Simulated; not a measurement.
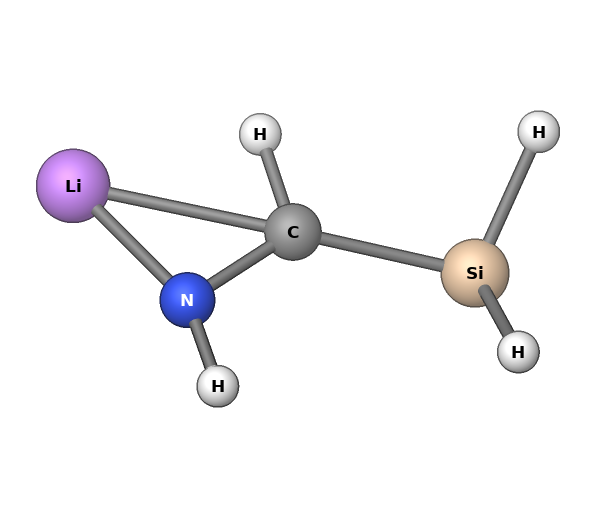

Rendered structure (ball-and-stick style). Every bond is drawn as one stick, whatever its order.

Computed geometry: PBE-D4/def2-SVP optimisation. No frequency run is at hand to confirm it as a minimum.

Describe the molecule.

It has 8 atoms: 1 carbon, 4 hydrogen, 1 lithium, 1 nitrogen and 1 silicon (CH4LiNSi). This geometry has C1 symmetry. Coordination, clear cases only: 1 Si trigonal pyramidal.

The run behind this (8 atoms in its input) took 30 s of wall time on 2 threads of Arm Neoverse V1. The host was shared with other jobs. The program was a development build.
